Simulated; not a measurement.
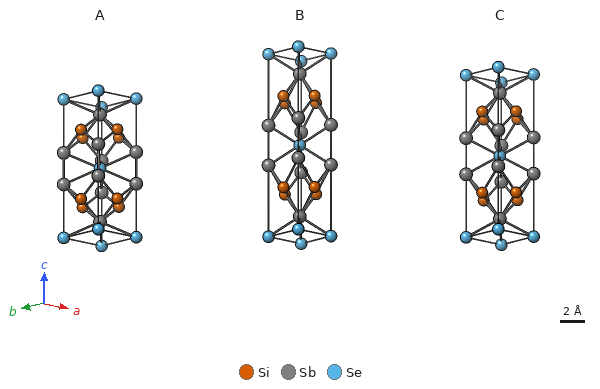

3 geometries from one relaxation of a crystal of Si2Sb2Se (a generated structure, set up in I4/mmm) (coarse preliminary run), in shuffled order. A ball-and-stick model of the conventional cell (2 times the calculation's cell), seen from a free direction. Lengths and directions refer to the drawn axes.

These are results of an electronic-structure code, DFT PBE, scalar-relativistic, plane waves, PAW, not measurements. Set-up: plane-wave cutoff 420 eV; k-point mesh 6 × 6 × 6; occupations gaussian; smearing width 0.1 eV; no spin polarisation; cell and atoms relaxed; force threshold 0.04 eV/Å; at most 70 steps.

**Put them in the order of the run, from the start to the converged end.**

A, C, B. They are steps 0, 4, 16, at +1.246 eV per cell of the calculation, +0.249 eV per cell of the calculation relative to the last. The largest moves relative to the cell, 0.078 Å, are those of Sb atoms. Si and Se stay in place. The drawn cell changes as follows: a = b 4.338 → 3.738 Å (−13.8 %), c 12.035 → 15.857 Å (+31.7 %); the volume changes by −2.2 %. Near-neighbour distances that change, for instance: Sb–Sb 2.748 → 3.465 Å, Si–Si 3.067 → 2.643 Å, Sb–Se 3.361 → 3.160 Å, Sb–Si 2.716 → 2.911 Å. Among the angles between lasting bonds that change: Sb–Si–Sb 106.0° → 79.9°, Si–Sb–Si 106.0° → 79.9°, Sb–Si–Sb 111.2° → 126.0°. The space group stays I4/mmm (No. 139). After 12 accepted moves (16 points after the start) the energy has fallen by 1.246 eV per cell of the calculation. Largest force component: 1.5 eV/Å at the start, 0.016 eV/Å at the end. Pressure: 5.04 GPa at the start and −0.07 GPa at the end. The line search rejected the trial steps at points 7, 9 of the run, counted from 0. At 2 points the geometry stayed and the basis and grid were re-selected for the new cell (energy shift of 90.3 meV per cell of the calculation at most each time). The run took 2.2 min on 1 thread of Arm Neoverse V1, with other jobs on the host, peak memory 0.43 GiB.
